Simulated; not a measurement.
C₃H₉In (charge +1): single-point calculation

- system: C₃H₉In, charge +1, multiplicity 2
- method: wB97X/def2-SVP, UKS, core potentials def2-SVP

The run did not end well. The geometry is that of the parent species in another charge or spin state. The geometry comes from this level: PBE0-D4/def2-TZVP.

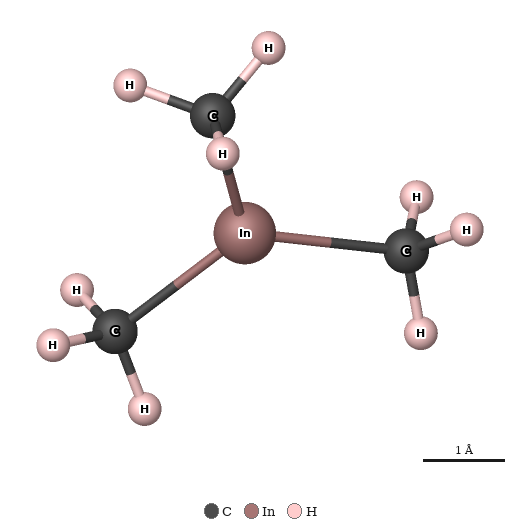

The structure as given in the input (ball-and-stick view, seen at a tilt). Sticks mark near contacts.

### Input file
```yaml
crystal:
  periodic: [false, false, false]
  atoms:
    - {symbol: C, position_ang: [-0.506200, 1.897900, -0.902800]}
    - {symbol: In, position_ang: [0.007900, -0.003300, -0.006900]}
    - {symbol: C, position_ang: [1.475300, -0.088600, 1.581000]}
    - {symbol: C, position_ang: [-0.956600, -1.818200, -0.683200]}
    - {symbol: H, position_ang: [0.329400, 2.598000, -0.853700]}
    - {symbol: H, position_ang: [-1.344900, 2.339400, -0.357000]}
    - {symbol: H, position_ang: [-0.811500, 1.777000, -1.943300]}
    - {symbol: H, position_ang: [1.276400, -0.918200, 2.261200]}
    - {symbol: H, position_ang: [1.500700, 0.842500, 2.149300]}
    - {symbol: H, position_ang: [2.467200, -0.242700, 1.146600]}
    - {symbol: H, position_ang: [-1.254700, -1.743900, -1.730100]}
    - {symbol: H, position_ang: [-1.858700, -1.990800, -0.089300]}
    - {symbol: H, position_ang: [-0.304000, -2.683700, -0.557100]}
basis:
  gaussian:
    orbitals: def2-SVP
total_charge: 1
magnetization:
  spin_polarized: true
  initial_magnetization: 1
hamiltonian:
  xc: {name: wB97X}
accuracy: high
output: {orbitals: {seedname: orbitals}}
```

Run on 1 thread of Arm Neoverse V1, 24 GiB of memory available, shared host.

Run as:
```bash
dft run run.yaml --threads 1 --pin off --max-ram 3480MiB --events-out events.jsonl --progress --plain --runs-dir runs
```

### The program's output
```
Functional definition: wB97X
  name "wB97X"
  parameter omega = 0.3/bohr
  parameter cx = 0.157706
  parameter cx1 = 0.726479
  parameter cx2 = 1.04760
  parameter cx3 = -5.70635
  parameter cx4 = 13.2794
  parameter css1 = -4.33879
  parameter css2 = 18.2308
  parameter css3 = -31.7430
  parameter css4 = 17.2901
  parameter cos1 = 2.37031
  parameter cos2 = -11.3995
  parameter cos3 = 6.58405
  parameter cos4 = -3.78132
  exchange = spin_sum(e_x_unif_sr(omega)*poly(b97_u_x, 1 - cx, cx1, cx2, cx3, cx4)) + cx*exact_x_sr(omega)
      + exact_x_lr(omega)
  correlation = spin_sum(e_c_pw_same_spin*poly(b97_u_same, 1, css1, css2, css3, css4))
      + integral(e_c_pw_opposite_spin*poly(b97_u_opposite, 1, cos1, cos2, cos3, cos4))
2859 factors; integrals over basis functions are off by at most 1.9e-8 eV
511 factors; integrals over basis functions are off by at most 2.3e-9 eV
mean field evaluation 1: about -8411.7415 eV, gradient 4.0e1 eV
mean field evaluation 2: about -8415.9446 eV, gradient 2.8e1 eV
mean field evaluation 4: about -8419.7575 eV, gradient 9.7e-1 eV
mean field evaluation 8: about -8419.8841 eV, gradient 6.1e-2 eV
mean field evaluation 16: about -8419.8842 eV, gradient 2.7e-3 eV
mean field evaluation 32: about -8419.8843 eV, gradient 6.8e-7 eV
```

### What the run reported

```csv
quantity,value
outcome,stopped at the time limit
wall time,7 min
peak memory,1.3 GiB
```

### Diagnosis

The run was cut off by its time limit, so the output is incomplete.
